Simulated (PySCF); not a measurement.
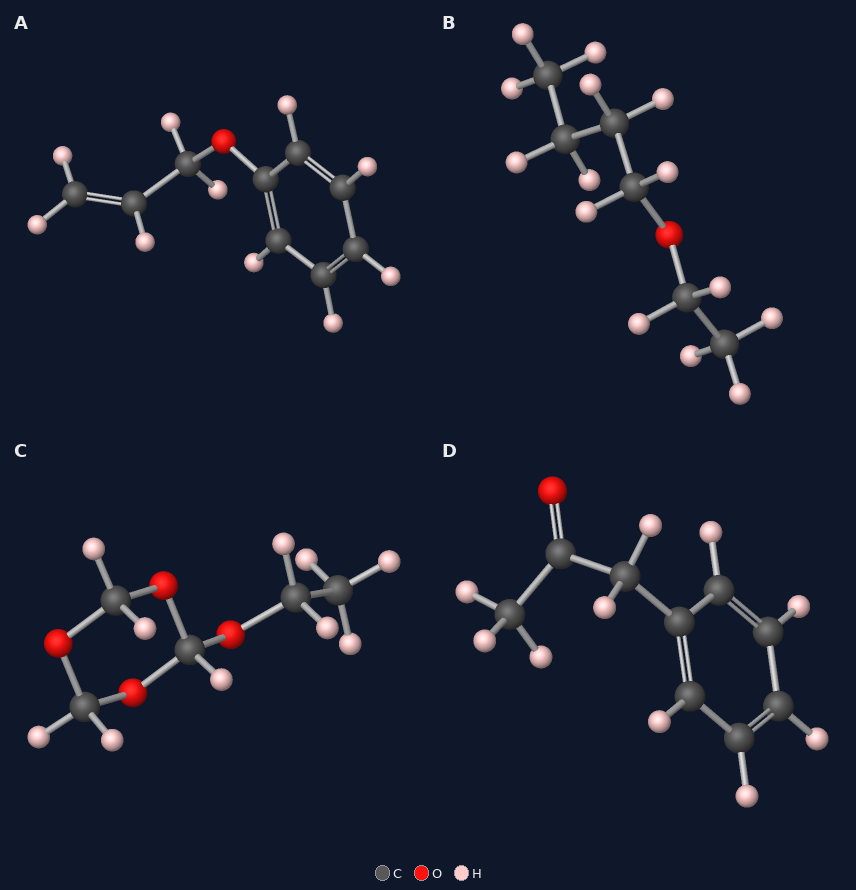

(Drawn from a calculation with PySCF.)

Which panel belongs to which SMILES?
(1) CC(=O)Cc1ccccc1
(2) C=CCOc1ccccc1
(3) CCCCOCC
(4) CCOC1OCOCO1

A is (2), B is (3), C is (4), D is (1).

Run times: 4 timed runs behind this (inputs of 19 to 21 atoms) needed 51 s to 3.3 min of wall time each, on one thread (processor not recorded).
